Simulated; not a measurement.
**Molecular dynamics of WH5Cl (part 1 of 3)**

WH5Cl, computed with RKS r2SCAN-D4/def2-SVP.

It belongs to a series of runs on one base structure; here: dynamics from the highest image of the converged band. Figures and captions count atoms from 1; the log counts them from 0 in places.

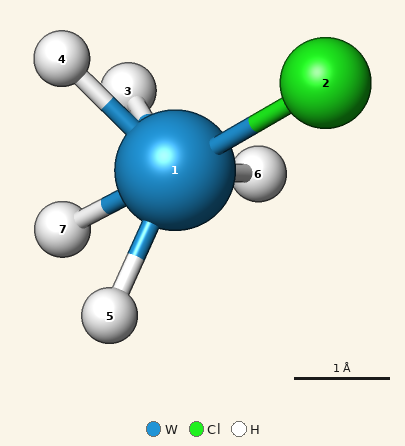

Figure 1. The starting structure (ball-and-stick view, seen at a tilt; atoms are numbered from 1 in the order of the input). Sticks mark near contacts.

## Input file
```yaml
crystal:
  periodic: [false, false, false]
  atoms:
    - { symbol: W, position_ang: [-0.00841, -0.054283, 0.472769] }
    - { symbol: Cl, position_ang: [0.566479, -0.483755, 2.665714] }
    - { symbol: H, position_ang: [1.176318, 0.153503, -0.65573] }
    - { symbol: H, position_ang: [0.744337, 1.429216, 0.260257] }
    - { symbol: H, position_ang: [-1.622176, 0.051114, -0.050743] }
    - { symbol: H, position_ang: [0.723551, -1.365504, -0.273483] }
    - { symbol: H, position_ang: [-0.358799, 0.269709, -1.197485] }
basis:
  gaussian: { orbitals: def2-SVP }
hamiltonian:
  xc: r2scan
  dispersion: d4
md:
  timestep: 0.5
  n_steps: 200
  ensemble: nve
  temperature: 100.0
  initial_velocities: maxwell_boltzmann
  seed: 7230
```

Command:
```bash
dft run input.yaml --threads 1 --pin off --max-ram 2048MiB --backend cpu --events-out ev --progress --plain --runs-dir out
```

## The program's output
```
Engine: dft, x86_64-unknown-linux-gnu
Functional definition: r2SCAN
  parameter k0 = 0.174
  parameter k1 = 0.065
  parameter a1 = 4.9479
  exchange = r2scan_x(k0 = k0, k1 = k1, a1 = a1)
  correlation = r2scan_c
792 factors; their error is unknown
mean field evaluation 1: about -14422.5373 eV, gradient 2.4e1 eV
mean field evaluation 2: about -14421.4448 eV, gradient 3.2e1 eV
mean field evaluation 4: about -14424.2673 eV, gradient 2.8e0 eV
mean field evaluation 8: about -14424.2896 eV, gradient 2.9e-1 eV
mean field evaluation 16: about -14424.2423 eV, gradient 6.2e-5 eV
mean field -14424.24228488 eV, -530.0811268668 hartree, gradient 5.8e-6 eV, S^2 0.000000; 0 other end points of the search recorded, 0 dependent functions left out
the calculation of the forces begins
reference -14424.24230194 eV, -530.0811274939 hartree; 18, 18 occupied and 57, 57 virtual orbitals, 792 factors
md step     0: t =     0.00 fs  T =   100.0 K  F+E_penalty+E_count = -14424.27512435 eV  E_kin = 0.064630 eV  conserved = -14424.21049435 eV  (30 SCF iters)
these checks for a lower state are left out or cut short: starts, cluster_reference, orbital_swaps, neighbouring_geometries, increment
792 factors; their error is unknown
mean field -14424.24102315 eV, -530.0810804991 hartree, gradient 1.0e-5 eV, S^2 0.000000; 0 other end points of the search recorded, 0 dependent functions left out
the calculation of the forces begins
reference -14424.24104022 eV, -530.0810811264 hartree; 18, 18 occupied and 57, 57 virtual orbitals, 792 factors
md step     1: t =     0.50 fs  T =    98.1 K  F+E_penalty+E_count = -14424.27384829 eV  E_kin = 0.063373 eV  conserved = -14424.21047522 eV  (33 SCF iters, 5 dispersion substeps)
[... from here on the SCF iterations and repeated set-up lines of each step are left out, up to the last step ...]
md step     2: t =     1.00 fs  T =    92.4 K  F+E_penalty+E_count = -14424.27015362 eV  E_kin = 0.059718 eV  conserved = -14424.21043548 eV  (32 SCF iters, 5 dispersion substeps)
md step     3: t =     1.50 fs  T =    84.0 K  F+E_penalty+E_count = -14424.26464461 eV  E_kin = 0.054262 eV  conserved = -14424.21038217 eV  (32 SCF iters, 5 dispersion substeps)
md step     4: t =     2.00 fs  T =    74.0 K  F+E_penalty+E_count = -14424.25814828 eV  E_kin = 0.047825 eV  conserved = -14424.21032286 eV  (33 SCF iters, 5 dispersion substeps)
md step     5: t =     2.50 fs  T =    63.9 K  F+E_penalty+E_count = -14424.25159194 eV  E_kin = 0.041327 eV  conserved = -14424.21026542 eV  (32 SCF iters, 5 dispersion substeps)
md step     6: t =     3.00 fs  T =    55.2 K  F+E_penalty+E_count = -14424.24587912 eV  E_kin = 0.035662 eV  conserved = -14424.21021672 eV  (34 SCF iters, 5 dispersion substeps)
md step     7: t =     3.50 fs  T =    48.9 K  F+E_penalty+E_count = -14424.24177888 eV  E_kin = 0.031597 eV  conserved = -14424.21018226 eV  (34 SCF iters, 5 dispersion substeps)
md step     8: t =     4.00 fs  T =    45.9 K  F+E_penalty+E_count = -14424.23983681 eV  E_kin = 0.029671 eV  conserved = -14424.21016574 eV  (34 SCF iters, 5 dispersion substeps)
md step     9: t =     4.50 fs  T =    46.6 K  F+E_penalty+E_count = -14424.24031511 eV  E_kin = 0.030146 eV  conserved = -14424.21016879 eV  (34 SCF iters, 5 dispersion substeps)
md step    10: t =     5.00 fs  T =    51.0 K  F+E_penalty+E_count = -14424.24316603 eV  E_kin = 0.032975 eV  conserved = -14424.21019089 eV  (34 SCF iters, 5 dispersion substeps)
md step    11: t =     5.50 fs  T =    58.5 K  F+E_penalty+E_count = -14424.24804051 eV  E_kin = 0.037811 eV  conserved = -14424.21022943 eV  (34 SCF iters, 5 dispersion substeps)
md step    12: t =     6.00 fs  T =    68.2 K  F+E_penalty+E_count = -14424.25433125 eV  E_kin = 0.044052 eV  conserved = -14424.21027973 eV  (34 SCF iters, 5 dispersion substeps)
md step    13: t =     6.50 fs  T =    78.8 K  F+E_penalty+E_count = -14424.26124723 eV  E_kin = 0.050912 eV  conserved = -14424.21033566 eV  (33 SCF iters, 5 dispersion substeps)
md step    14: t =     7.00 fs  T =    89.0 K  F+E_penalty+E_count = -14424.26791339 eV  E_kin = 0.057523 eV  conserved = -14424.21038990 eV  (32 SCF iters, 5 dispersion substeps)
md step    15: t =     7.50 fs  T =    97.6 K  F+E_penalty+E_count = -14424.27348771 eV  E_kin = 0.063053 eV  conserved = -14424.21043468 eV  (32 SCF iters, 5 dispersion substeps)
md step    16: t =     8.00 fs  T =   103.4 K  F+E_penalty+E_count = -14424.27728445 eV  E_kin = 0.066822 eV  conserved = -14424.21046286 eV  (33 SCF iters, 5 dispersion substeps)
md step    17: t =     8.50 fs  T =   105.9 K  F+E_penalty+E_count = -14424.27888847 eV  E_kin = 0.068420 eV  conserved = -14424.21046846 eV  (33 SCF iters, 5 dispersion substeps)
md step    18: t =     9.00 fs  T =   104.9 K  F+E_penalty+E_count = -14424.27824502 eV  E_kin = 0.067796 eV  conserved = -14424.21044865 eV  (30 SCF iters, 5 dispersion substeps)
md step    19: t =     9.50 fs  T =   101.0 K  F+E_penalty+E_count = -14424.27570292 eV  E_kin = 0.065299 eV  conserved = -14424.21040429 eV  (33 SCF iters, 5 dispersion substeps)
md step    20: t =    10.00 fs  T =    95.4 K  F+E_penalty+E_count = -14424.27199583 eV  E_kin = 0.061655 eV  conserved = -14424.21034098 eV  (32 SCF iters, 5 dispersion substeps)
md step    21: t =    10.50 fs  T =    89.6 K  F+E_penalty+E_count = -14424.26815045 eV  E_kin = 0.057882 eV  conserved = -14424.21026871 eV  (33 SCF iters, 5 dispersion substeps)
md step    22: t =    11.00 fs  T =    85.3 K  F+E_penalty+E_count = -14424.26532730 eV  E_kin = 0.055127 eV  conserved = -14424.21020037 eV  (32 SCF iters, 5 dispersion substeps)
md step    23: t =    11.50 fs  T =    84.3 K  F+E_penalty+E_count = -14424.26461854 eV  E_kin = 0.054470 eV  conserved = -14424.21014901 eV  (34 SCF iters, 5 dispersion substeps)
md step    24: t =    12.00 fs  T =    87.8 K  F+E_penalty+E_count = -14424.26684451 eV  E_kin = 0.056720 eV  conserved = -14424.21012467 eV  (33 SCF iters, 5 dispersion substeps)
md step    25: t =    12.50 fs  T =    96.3 K  F+E_penalty+E_count = -14424.27239823 eV  E_kin = 0.062267 eV  conserved = -14424.21013163 eV  (33 SCF iters, 5 dispersion substeps)
md step    26: t =    13.00 fs  T =   109.9 K  F+E_penalty+E_count = -14424.28117838 eV  E_kin = 0.071011 eV  conserved = -14424.21016736 eV  (34 SCF iters, 5 dispersion substeps)
md step    27: t =    13.50 fs  T =   127.5 K  F+E_penalty+E_count = -14424.29262799 eV  E_kin = 0.082405 eV  conserved = -14424.21022329 eV  (32 SCF iters, 5 dispersion substeps)
md step    28: t =    14.00 fs  T =   147.9 K  F+E_penalty+E_count = -14424.30586609 eV  E_kin = 0.095579 eV  conserved = -14424.21028736 eV  (32 SCF iters, 5 dispersion substeps)
md step    29: t =    14.50 fs  T =   169.5 K  F+E_penalty+E_count = -14424.31987492 eV  E_kin = 0.109528 eV  conserved = -14424.21034710 eV  (31 SCF iters, 5 dispersion substeps)
md step    30: t =    15.00 fs  T =   190.8 K  F+E_penalty+E_count = -14424.33369462 eV  E_kin = 0.123302 eV  conserved = -14424.21039243 eV  (33 SCF iters, 5 dispersion substeps)
md step    31: t =    15.50 fs  T =   210.7 K  F+E_penalty+E_count = -14424.34658353 eV  E_kin = 0.136166 eV  conserved = -14424.21041718 eV  (32 SCF iters, 5 dispersion substeps)
md step    32: t =    16.00 fs  T =   228.5 K  F+E_penalty+E_count = -14424.35811866 eV  E_kin = 0.147699 eV  conserved = -14424.21041960 eV  (32 SCF iters, 5 dispersion substeps)
md step    33: t =    16.50 fs  T =   244.2 K  F+E_penalty+E_count = -14424.36822887 eV  E_kin = 0.157828 eV  conserved = -14424.21040135 eV  (33 SCF iters, 5 dispersion substeps)
md step    34: t =    17.00 fs  T =   258.1 K  F+E_penalty+E_count = -14424.37717074 eV  E_kin = 0.166804 eV  conserved = -14424.21036700 eV  (32 SCF iters, 5 dispersion substeps)
md step    35: t =    17.50 fs  T =   271.0 K  F+E_penalty+E_count = -14424.38546200 eV  E_kin = 0.175140 eV  conserved = -14424.21032207 eV  (32 SCF iters, 5 dispersion substeps)
md step    36: t =    18.00 fs  T =   284.0 K  F+E_penalty+E_count = -14424.39379337 eV  E_kin = 0.183521 eV  conserved = -14424.21027281 eV  (31 SCF iters, 5 dispersion substeps)
md step    37: t =    18.50 fs  T =   298.2 K  F+E_penalty+E_count = -14424.40293059 eV  E_kin = 0.192705 eV  conserved = -14424.21022540 eV  (30 SCF iters, 5 dispersion substeps)
md step    38: t =    19.00 fs  T =   314.8 K  F+E_penalty+E_count = -14424.41361694 eV  E_kin = 0.203432 eV  conserved = -14424.21018543 eV  (31 SCF iters, 5 dispersion substeps)
md step    39: t =    19.50 fs  T =   334.7 K  F+E_penalty+E_count = -14424.42648464 eV  E_kin = 0.216327 eV  conserved = -14424.21015750 eV  (33 SCF iters, 7 dispersion substeps)
md step    40: t =    20.00 fs  T =   358.7 K  F+E_penalty+E_count = -14424.44198029 eV  E_kin = 0.231835 eV  conserved = -14424.21014550 eV  (32 SCF iters, 7 dispersion substeps)
md step    41: t =    20.50 fs  T =   387.1 K  F+E_penalty+E_count = -14424.46030552 eV  E_kin = 0.250154 eV  conserved = -14424.21015187 eV  (33 SCF iters, 7 dispersion substeps)
md step    42: t =    21.00 fs  T =   419.6 K  F+E_penalty+E_count = -14424.48137943 eV  E_kin = 0.271202 eV  conserved = -14424.21017765 eV  (33 SCF iters, 7 dispersion substeps)
md step    43: t =    21.50 fs  T =   455.8 K  F+E_penalty+E_count = -14424.50482473 eV  E_kin = 0.294602 eV  conserved = -14424.21022269 eV  (33 SCF iters, 7 dispersion substeps)
md step    44: t =    22.00 fs  T =   494.7 K  F+E_penalty+E_count = -14424.52997955 eV  E_kin = 0.319696 eV  conserved = -14424.21028384 eV  (33 SCF iters, 7 dispersion substeps)
md step    45: t =    22.50 fs  T =   534.7 K  F+E_penalty+E_count = -14424.55594747 eV  E_kin = 0.345591 eV  conserved = -14424.21035613 eV  (31 SCF iters, 7 dispersion substeps)
md step    46: t =    23.00 fs  T =   574.4 K  F+E_penalty+E_count = -14424.58168093 eV  E_kin = 0.371249 eV  conserved = -14424.21043210 eV  (31 SCF iters, 7 dispersion substeps)
md step    47: t =    23.50 fs  T =   612.1 K  F+E_penalty+E_count = -14424.60609618 eV  E_kin = 0.395592 eV  conserved = -14424.21050384 eV  (32 SCF iters, 7 dispersion substeps)
md step    48: t =    24.00 fs  T =   646.2 K  F+E_penalty+E_count = -14424.62819858 eV  E_kin = 0.417635 eV  conserved = -14424.21056344 eV  (33 SCF iters, 7 dispersion substeps)
md step    49: t =    24.50 fs  T =   675.5 K  F+E_penalty+E_count = -14424.64720641 eV  E_kin = 0.436603 eV  conserved = -14424.21060343 eV  (32 SCF iters, 7 dispersion substeps)
md step    50: t =    25.00 fs  T =   699.4 K  F+E_penalty+E_count = -14424.66266230 eV  E_kin = 0.452044 eV  conserved = -14424.21061850 eV  (32 SCF iters, 7 dispersion substeps)
md step    51: t =    25.50 fs  T =   717.8 K  F+E_penalty+E_count = -14424.67450598 eV  E_kin = 0.463898 eV  conserved = -14424.21060783 eV  (32 SCF iters, 7 dispersion substeps)
md step    52: t =    26.00 fs  T =   731.1 K  F+E_penalty+E_count = -14424.68307922 eV  E_kin = 0.472503 eV  conserved = -14424.21057604 eV  (32 SCF iters, 7 dispersion substeps)
md step    53: t =    26.50 fs  T =   740.4 K  F+E_penalty+E_count = -14424.68905171 eV  E_kin = 0.478521 eV  conserved = -14424.21053120 eV  (32 SCF iters, 7 dispersion substeps)
md step    54: t =    27.00 fs  T =   747.0 K  F+E_penalty+E_count = -14424.69328639 eV  E_kin = 0.482802 eV  conserved = -14424.21048414 eV  (32 SCF iters, 7 dispersion substeps)
md step    55: t =    27.50 fs  T =   752.3 K  F+E_penalty+E_count = -14424.69666275 eV  E_kin = 0.486216 eV  conserved = -14424.21044688 eV  (31 SCF iters, 7 dispersion substeps)
md step    56: t =    28.00 fs  T =   757.3 K  F+E_penalty+E_count = -14424.69988857 eV  E_kin = 0.489460 eV  conserved = -14424.21042878 eV  (29 SCF iters, 7 dispersion substeps)
md step    57: t =    28.50 fs  T =   762.7 K  F+E_penalty+E_count = -14424.70334995 eV  E_kin = 0.492915 eV  conserved = -14424.21043487 eV  (34 SCF iters, 7 dispersion substeps)
md step    58: t =    29.00 fs  T =   768.3 K  F+E_penalty+E_count = -14424.70703414 eV  E_kin = 0.496570 eV  conserved = -14424.21046399 eV  (32 SCF iters, 7 dispersion substeps)
md step    59: t =    29.50 fs  T =   773.7 K  F+E_penalty+E_count = -14424.71054555 eV  E_kin = 0.500036 eV  conserved = -14424.21050963 eV  (31 SCF iters, 7 dispersion substeps)
md step    60: t =    30.00 fs  T =   777.7 K  F+E_penalty+E_count = -14424.71320704 eV  E_kin = 0.502646 eV  conserved = -14424.21056154 eV  (31 SCF iters, 7 dispersion substeps)
md step    61: t =    30.50 fs  T =   779.2 K  F+E_penalty+E_count = -14424.71421878 eV  E_kin = 0.503610 eV  conserved = -14424.21060860 eV  (31 SCF iters, 7 dispersion substeps)
md step    62: t =    31.00 fs  T =   777.0 K  F+E_penalty+E_count = -14424.71283045 eV  E_kin = 0.502188 eV  conserved = -14424.21064202 eV  (32 SCF iters, 7 dispersion substeps)
md step    63: t =    31.50 fs  T =   770.3 K  F+E_penalty+E_count = -14424.70848255 eV  E_kin = 0.497826 eV  conserved = -14424.21065677 eV  (33 SCF iters, 7 dispersion substeps)
md step    64: t =    32.00 fs  T =   758.5 K  F+E_penalty+E_count = -14424.70089373 eV  E_kin = 0.490242 eV  conserved = -14424.21065124 eV  (33 SCF iters, 7 dispersion substeps)
md step    65: t =    32.50 fs  T =   741.9 K  F+E_penalty+E_count = -14424.69009305 eV  E_kin = 0.479466 eV  conserved = -14424.21062662 eV  (32 SCF iters, 7 dispersion substeps)
md step    66: t =    33.00 fs  T =   720.7 K  F+E_penalty+E_count = -14424.67640639 eV  E_kin = 0.465820 eV  conserved = -14424.21058643 eV  (32 SCF iters, 7 dispersion substeps)
md step    67: t =    33.50 fs  T =   696.1 K  F+E_penalty+E_count = -14424.66040712 eV  E_kin = 0.449872 eV  conserved = -14424.21053499 eV  (34 SCF iters, 7 dispersion substeps)
md step    68: t =    34.00 fs  T =   669.0 K  F+E_penalty+E_count = -14424.64285121 eV  E_kin = 0.432374 eV  conserved = -14424.21047673 eV  (33 SCF iters, 7 dispersion substeps)
md step    69: t =    34.50 fs  T =   640.9 K  F+E_penalty+E_count = -14424.62460945 eV  E_kin = 0.414194 eV  conserved = -14424.21041572 eV  (33 SCF iters, 7 dispersion substeps)
md step    70: t =    35.00 fs  T =   613.1 K  F+E_penalty+E_count = -14424.60660320 eV  E_kin = 0.396248 eV  conserved = -14424.21035568 eV  (32 SCF iters, 7 dispersion substeps)
md step    71: t =    35.50 fs  T =   587.1 K  F+E_penalty+E_count = -14424.58974539 eV  E_kin = 0.379446 eV  conserved = -14424.21029966 eV  (33 SCF iters, 7 dispersion substeps)
md step    72: t =    36.00 fs  T =   564.2 K  F+E_penalty+E_count = -14424.57489121 eV  E_kin = 0.364641 eV  conserved = -14424.21025013 eV  (32 SCF iters, 7 dispersion substeps)
md step    73: t =    36.50 fs  T =   545.5 K  F+E_penalty+E_count = -14424.56279676 eV  E_kin = 0.352587 eV  conserved = -14424.21020958 eV  (33 SCF iters, 7 dispersion substeps)
md step    74: t =    37.00 fs  T =   532.1 K  F+E_penalty+E_count = -14424.55408016 eV  E_kin = 0.343900 eV  conserved = -14424.21017993 eV  (28 SCF iters, 7 dispersion substeps)
md step    75: t =    37.50 fs  T =   524.6 K  F+E_penalty+E_count = -14424.54918851 eV  E_kin = 0.339026 eV  conserved = -14424.21016282 eV  (32 SCF iters, 7 dispersion substeps)
md step    76: t =    38.00 fs  T =   523.3 K  F+E_penalty+E_count = -14424.54837128 eV  E_kin = 0.338212 eV  conserved = -14424.21015937 eV  (31 SCF iters, 7 dispersion substeps)
md step    77: t =    38.50 fs  T =   528.4 K  F+E_penalty+E_count = -14424.55166234 eV  E_kin = 0.341492 eV  conserved = -14424.21016989 eV  (32 SCF iters, 7 dispersion substeps)
md step    78: t =    39.00 fs  T =   539.5 K  F+E_penalty+E_count = -14424.55887583 eV  E_kin = 0.348683 eV  conserved = -14424.21019332 eV  (32 SCF iters, 7 dispersion substeps)
md step    79: t =    39.50 fs  T =   556.1 K  F+E_penalty+E_count = -14424.56962050 eV  E_kin = 0.359393 eV  conserved = -14424.21022769 eV  (31 SCF iters, 7 dispersion substeps)
md step    80: t =    40.00 fs  T =   577.2 K  F+E_penalty+E_count = -14424.58333167 eV  E_kin = 0.373062 eV  conserved = -14424.21026986 eV  (31 SCF iters, 7 dispersion substeps)
md step    81: t =    40.50 fs  T =   601.9 K  F+E_penalty+E_count = -14424.59932075 eV  E_kin = 0.389005 eV  conserved = -14424.21031574 eV  (31 SCF iters, 7 dispersion substeps)
md step    82: t =    41.00 fs  T =   628.9 K  F+E_penalty+E_count = -14424.61683821 eV  E_kin = 0.406477 eV  conserved = -14424.21036108 eV  (32 SCF iters, 7 dispersion substeps)
md step    83: t =    41.50 fs  T =   657.2 K  F+E_penalty+E_count = -14424.63513942 eV  E_kin = 0.424737 eV  conserved = -14424.21040226 eV  (31 SCF iters, 7 dispersion substeps)
md step    84: t =    42.00 fs  T =   685.6 K  F+E_penalty+E_count = -14424.65354148 eV  E_kin = 0.443105 eV  conserved = -14424.21043673 eV  (31 SCF iters, 7 dispersion substeps)
md step    85: t =    42.50 fs  T =   713.3 K  F+E_penalty+E_count = -14424.67146368 eV  E_kin = 0.461000 eV  conserved = -14424.21046344 eV  (32 SCF iters, 7 dispersion substeps)
md step    86: t =    43.00 fs  T =   739.5 K  F+E_penalty+E_count = -14424.68844577 eV  E_kin = 0.477963 eV  conserved = -14424.21048283 eV  (31 SCF iters, 7 dispersion substeps)
md step    87: t =    43.50 fs  T =   763.8 K  F+E_penalty+E_count = -14424.70414250 eV  E_kin = 0.493646 eV  conserved = -14424.21049655 eV  (31 SCF iters, 7 dispersion substeps)
md step    88: t =    44.00 fs  T =   785.7 K  F+E_penalty+E_count = -14424.71829733 eV  E_kin = 0.507790 eV  conserved = -14424.21050750 eV  (30 SCF iters, 7 dispersion substeps)
md step    89: t =    44.50 fs  T =   804.9 K  F+E_penalty+E_count = -14424.73070041 eV  E_kin = 0.520182 eV  conserved = -14424.21051885 eV  (30 SCF iters, 7 dispersion substeps)
md step    90: t =    45.00 fs  T =   821.0 K  F+E_penalty+E_count = -14424.74114144 eV  E_kin = 0.530608 eV  conserved = -14424.21053319 eV  (31 SCF iters, 9 dispersion substeps)
md step    91: t =    45.50 fs  T =   833.7 K  F+E_penalty+E_count = -14424.74937102 eV  E_kin = 0.538819 eV  conserved = -14424.21055196 eV  (31 SCF iters, 9 dispersion substeps)
md step    92: t =    46.00 fs  T =   842.5 K  F+E_penalty+E_count = -14424.75508018 eV  E_kin = 0.544505 eV  conserved = -14424.21057489 eV  (29 SCF iters, 9 dispersion substeps)
md step    93: t =    46.50 fs  T =   846.8 K  F+E_penalty+E_count = -14424.75790655 eV  E_kin = 0.547307 eV  conserved = -14424.21059926 eV  (31 SCF iters, 9 dispersion substeps)
md step    94: t =    47.00 fs  T =   846.1 K  F+E_penalty+E_count = -14424.75747018 eV  E_kin = 0.546848 eV  conserved = -14424.21062230 eV  (30 SCF iters, 9 dispersion substeps)
md step    95: t =    47.50 fs  T =   839.8 K  F+E_penalty+E_count = -14424.75341938 eV  E_kin = 0.542779 eV  conserved = -14424.21064036 eV  (30 SCF iters, 9 dispersion substeps)
md step    96: t =    48.00 fs  T =   827.5 K  F+E_penalty+E_count = -14424.74548434 eV  E_kin = 0.534834 eV  conserved = -14424.21065000 eV  (31 SCF iters, 9 dispersion substeps)
md step    97: t =    48.50 fs  T =   809.0 K  F+E_penalty+E_count = -14424.73352740 eV  E_kin = 0.522878 eV  conserved = -14424.21064926 eV  (31 SCF iters, 9 dispersion substeps)
md step    98: t =    49.00 fs  T =   784.4 K  F+E_penalty+E_count = -14424.71757640 eV  E_kin = 0.506940 eV  conserved = -14424.21063674 eV  (31 SCF iters, 9 dispersion substeps)
md step    99: t =    49.50 fs  T =   753.9 K  F+E_penalty+E_count = -14424.69784399 eV  E_kin = 0.487232 eV  conserved = -14424.21061221 eV  (32 SCF iters, 9 dispersion substeps)
md step   100: t =    50.00 fs  T =   718.2 K  F+E_penalty+E_count = -14424.67473113 eV  E_kin = 0.464155 eV  conserved = -14424.21057650 eV  (31 SCF iters, 9 dispersion substeps)
md step   101: t =    50.50 fs  T =   678.1 K  F+E_penalty+E_count = -14424.64881287 eV  E_kin = 0.438281 eV  conserved = -14424.21053164 eV  (31 SCF iters, 9 dispersion substeps)
md step   102: t =    51.00 fs  T =   634.9 K  F+E_penalty+E_count = -14424.62080745 eV  E_kin = 0.410327 eV  conserved = -14424.21048021 eV  (31 SCF iters, 9 dispersion substeps)
```

Time and hardware: the r2SCAN-D4/def2-SVP dynamics run behind this (7 atoms in its input) needed 7.9 min on one thread of Intel Xeon 6975P-C (Granite Rapids), with a peak memory of 0.17 GiB. The host was shared, and the program was a development build.
